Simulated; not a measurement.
A series of calculations on CH7B

Part 1: Relaxation

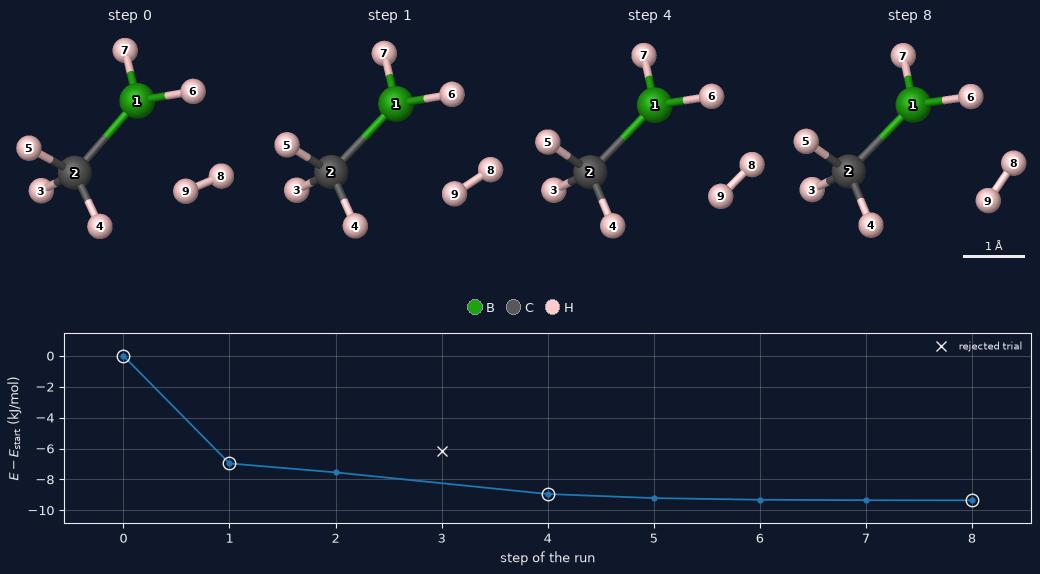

Frames of a relaxation of CH$_{7}$B, marked on the history of the run. Style: ball-and-stick. Shown at a tilt.

The run was meant to prepare an end point of a later path (reaction) calculation, from a guessed geometry; whether the relaxed structure still is that end point isn't judged here.

Level of theory: RKS r2SCAN-D4/def2-TZVP. Settings: no spin polarisation; force threshold 0.03 eV/Å; at most 50 steps.

Describe the path.

After 7 accepted moves (8 points after the start) the energy has fallen by 9.35 kJ/mol. Largest force component: 1.3 eV/Å at the start, 0.01 eV/Å at the end. The line search rejected the trial step at point 3 of the run, counted from 0. H9 moves most after the best rigid fit: 0.51 Å. Largest moves by element: H 0.51 Å, C 0.13 Å, B 0.09 Å. Among the contacts that change: H8–H9 0.712 → 0.746 Å, B1–C2 1.581 → 1.552 Å. From step 0 to 1: H atoms move most (0.19 Å), energy −6.96 kJ/mol. From step 1 to 4: H9 moves most (0.14 Å), energy −1.98 kJ/mol. From step 4 to 8: H9 moves most (0.18 Å), energy −0.41 kJ/mol.

Part 2: Relaxation

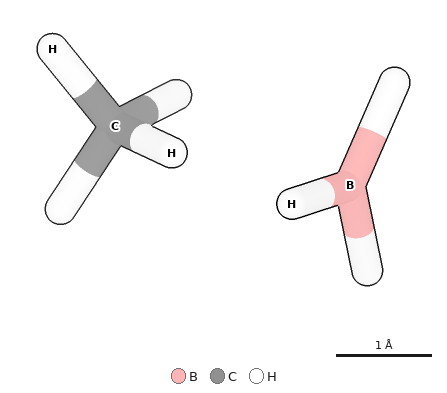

This is the input geometry for a relaxation of CH$_{7}$B. Style: stick. Shown at a tilt.

The run was meant to prepare an end point of a later path (reaction) calculation, from a guessed geometry; whether the relaxed structure still is that end point isn't judged here.

Method: RKS r2SCAN-D4/def2-TZVP.

Input
```yaml
crystal:
  periodic: [false, false, false]
  atoms:
    - { symbol: B, position_ang: [-0.061086, -0.401489, -0.475559] }
    - { symbol: C, position_ang: [-0.021164, -0.175117, 2.309605] }
    - { symbol: H, position_ang: [-1.006136, -0.234573, 2.768203] }
    - { symbol: H, position_ang: [0.740321, -0.58063, 2.973736] }
    - { symbol: H, position_ang: [0.214991, 0.857446, 2.062782] }
    - { symbol: H, position_ang: [1.005813, 0.110237, -0.626562] }
    - { symbol: H, position_ang: [-1.063833, 0.240296, -0.560457] }
    - { symbol: H, position_ang: [-0.128432, -1.577035, -0.301254] }
    - { symbol: H, position_ang: [-0.030774, -0.811135, 1.402405] }
basis:
  gaussian: { orbitals: def2-TZVP }
hamiltonian:
  xc: r2scan
  dispersion: d4
relax:
  f_tol: 0.03
  max_steps: 50
output:
  orbitals: {}
```

Command:
```bash
dft run input.yaml --threads 4 --pin off --max-ram 5120MiB --backend cpu --events-out ev --progress --plain --runs-dir out
```

Predict the outcome.

After 5 accepted moves (6 points after the start) the energy has fallen by 0.044 eV. The largest force component goes from 0.3 to 0.019 eV/Å. The line search rejected the trial step at point 5 of the run, counted from 0. The atom that moves furthest after the best rigid fit is H8 (0.21 Å). Largest moves by element: H 0.21 Å, B 0.05 Å, C 0.03 Å. Some distances before and after: C2–H9 1.108 → 1.100 Å. The run took 11 s on 4 threads of AMD EPYC 7R43 64-Core Processor (Zen 3), with other jobs on the host, peak memory 0.18 GiB.

The structure at the end:

```xyz
9

B    -0.0603   -0.4012   -0.4259
C    -0.0217   -0.1784    2.2804
H    -1.0016   -0.1825    2.7534
H     0.7479   -0.4832    2.9882
H     0.2024    0.8131    1.8957
H     1.0086    0.1220   -0.4875
H    -1.0523    0.2584   -0.4200
H    -0.1416   -1.5892   -0.5092
H    -0.0318   -0.9311    1.4779
```

The end point in the same view:

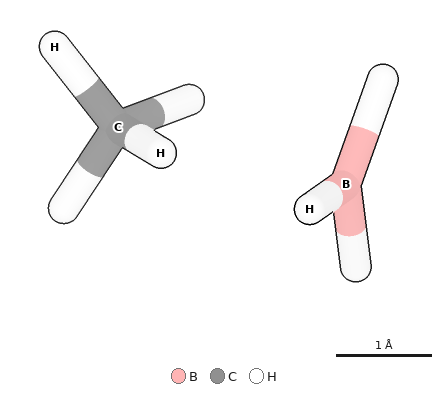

Part 3: Path

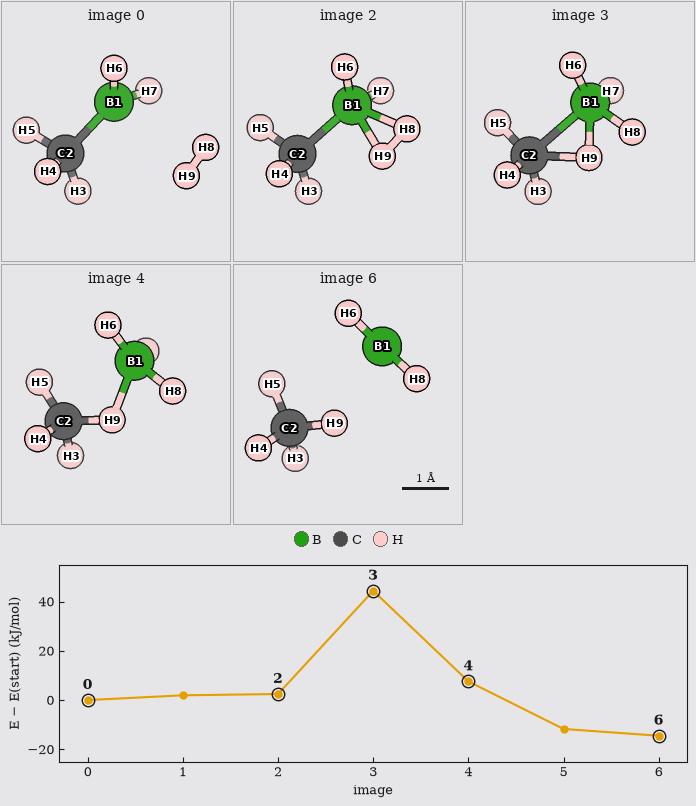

A search for the minimum-energy path of CH₇B, made up at the start of CH₅B and H2 by the nudged elastic band. Images are numbered from 0 (start) to 6 (end). The picture is a ball-and-stick view, seen at a tilt.

These are results of RKS r2SCAN-D4/def2-TZVP, not measurements. Set-up: 5 movable images; climbing image; force threshold 0.05 eV/Å; iteration limit 60; starting path through a guess of the saddle point.

### Read off the barrier and say what moves.

Breaking: B1–C2 (1.55 → 1.78 at the top → 2.72 Å), H8–H9 (0.75 → 1.12 at the top → 2.10 Å). Forming: B1–H8 (2.48 → 1.27 at the top → 1.19 Å), C2–H9 (2.95 → 1.44 at the top → 1.10 Å). The energy climbs by 44.4 kJ/mol to image 3 and then falls by 58.8 kJ/mol, so the end point sits at −14.5 kJ/mol. The band converged in 11 iterations. The largest component of the band force went from 3.7 to 0.027 eV/Å. The climbing image converged on the top of the path. Its vibrational analysis gives one imaginary mode (1014i cm⁻¹), as a transition state must have.

Limits of the set-up: the start holds two separate molecules, 2.5 Å apart at their closest, whose relative position is a soft coordinate.
